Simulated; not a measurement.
# Geometry relaxation, with input and output: C2H6BN

C2H6BN, set up with RKS BHLYP-D4/def2-SVP.

It belongs to a series of runs on one base structure; here: end point A relaxed.

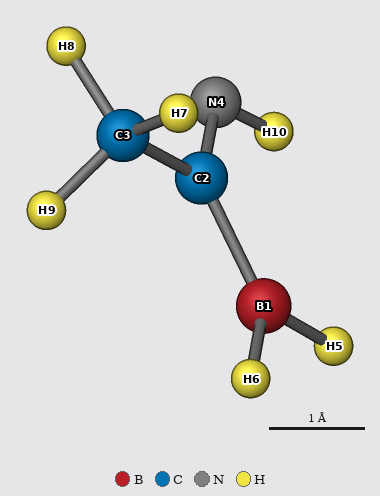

**Figure 1.** The structure as given in the input (ball-and-stick view, seen at a tilt; atoms are numbered from 1 in the order of the input). Bond lengths as drawn: B–C 1.51 Å, B–H 1.22 to 1.23 Å, C–C 1.49 Å, C–H 1.06 to 1.17 Å, C–N 1.34 Å and H–N 1.00 Å.

Input:
```yaml
crystal:
  periodic: [false, false, false]
  atoms:
    - { symbol: B, position_ang: [-0.8301, 1.0082, -0.4656] }
    - { symbol: C, position_ang: [0.2389, -0.0278, -0.243] }
    - { symbol: C, position_ang: [0.1705, -0.8722, 0.9785] }
    - { symbol: "N", position_ang: [1.2428, -0.2002, -1.1186] }
    - { symbol: H, position_ang: [-0.8712, 1.7127, -1.4707] }
    - { symbol: H, position_ang: [-1.7362, 1.2182, 0.3205] }
    - { symbol: H, position_ang: [-0.6236, -1.5787, 0.9348] }
    - { symbol: H, position_ang: [1.1819, -1.4391, 1.0941] }
    - { symbol: H, position_ang: [0.0862, -0.2157, 1.9334] }
    - { symbol: H, position_ang: [1.2239, 0.3435, -1.9604] }
basis:
  gaussian: { orbitals: def2-SVP }
hamiltonian:
  xc: bhlyp
  dispersion: d4
relax:
  f_tol: 0.015
  max_steps: 40
```

Run on 1 CPU thread, shared host.

Launched with:
```bash
dft run input.yaml --threads 1 --pin off --max-ram 2048MiB --backend cpu --events-out ev --progress --plain --runs-dir out
```

What the program printed:
```
Error: YAML parse error: error: line 17 column 7: hamiltonian.xc: unknown variant `bhlyp`, expected one of `lda`, `lda-pw`, `pw92`, `pbe`, `pbesol`, `rpbe`, `revpbe`, `blyp`, `pbe0`, `revpbe0`, `b3lyp`, `b3lyp5`, `hse06`, `wpbeh`, `hiss`, `lc_wpbe`, `cam_b3lyp`, `hf`, `r2scan`, `r2scanh`, `r2scan0`, `r2scan50`
  --> <input>:17:7
   |
15 |   gaussian: { orbitals: def2-SVP }
16 | hamiltonian:
17 |   xc: bhlyp
   |       ^ hamiltonian.xc: unknown variant `bhlyp`, expected one of `lda`, `lda-pw`, `pw92`, `pbe`, `pbesol`, `rpbe`, `revpbe`, `blyp`, `pbe0`, `revpbe0`, `b3lyp`, `b3lyp5`, `hse06`, `wpbeh`, `hiss`, `lc_wpbe`, `cam_b3lyp`, `hf`, `r2scan`, `r2scanh`, `r2scan0`, `r2scan50`
18 |   dispersion: d4
19 | relax:
   |
```

Outcome:

| quantity | value |
| --- | --- |
| outcome | refused by the program |

What went wrong:

The program refused the input: “YAML parse error: error: line 17 column 7: hamiltonian.xc: unknown variant `bhlyp`, expected one of `lda`, `lda-pw`, `pw92`, `pbe`, `pbesol`, `rpbe`, `revpbe`, `blyp`, `pbe0`, `revpbe0`, `b3lyp`, `b3lyp5`, `hse06`, `wpbeh`, `hiss`, `lc_wpbe`, `cam_b3lyp`, `hf`, `r2scan`, `r2scanh`, `r2scan0`, `r2scan50` --> …”

Run time: the BHLYP-D4/def2-SVP relaxation behind this (10 atoms in its input) lasted 0.01 s of wall time on one thread (processor not recorded). The program was a development build.
